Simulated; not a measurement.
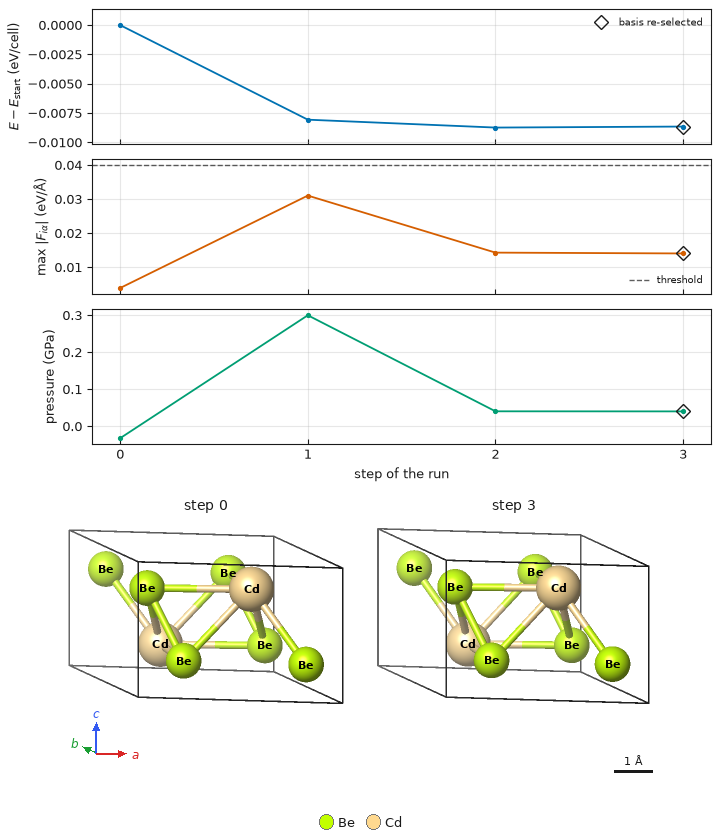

First and last geometry of a relaxation of a crystal of Be₃Cd (built on the Ni3Sn (D0_19)_194 type) (coarse preliminary run), with the history of the run. Style: ball-and-stick. Shown: the cell of the calculation, slightly off an axis.

Case: Ni3Sn (D0_19) type (P6_3/mmc, No. 194).

Level of theory: DFT PBE, scalar-relativistic, plane waves, PAW. Settings: plane-wave cutoff 420 eV; k-point mesh 6 × 6 × 6; occupations gaussian; smearing width 0.1 eV; no spin polarisation; cell and atoms relaxed; force threshold 0.04 eV/Å; at most 70 steps.

Read the history and describe the run.

Answer. It converged. After 2 accepted moves (3 points after the start) the energy has fallen by 8.6 meV per cell of the calculation. Largest force component: 0.0039 eV/Å at the start, 0.014 eV/Å at the end. The pressure goes from −0.03 to 0.04 GPa. At 1 point the geometry stayed and the basis and grid were re-selected for the new cell (energy shift of 0.1 meV per cell of the calculation at most each time). The largest moves relative to the cell, 0.008 Å, are those of Be atoms. Cd stays in place. The volume changes by −0.4 %, with a = b 5.478 → 5.434 Å (−0.8 %), c 3.614 → 3.656 Å (+1.2 %). Some distances before and after: Be–Cd 2.757 → 2.734 Å, Be–Be 2.207 → 2.223 Å, Be–Be 2.195 → 2.190 Å. The space group stays P6_3/mmc (No. 194). Cost: 19 s on 1 thread of Arm Neoverse V1, with other jobs on the host, peak memory 0.38 GiB.
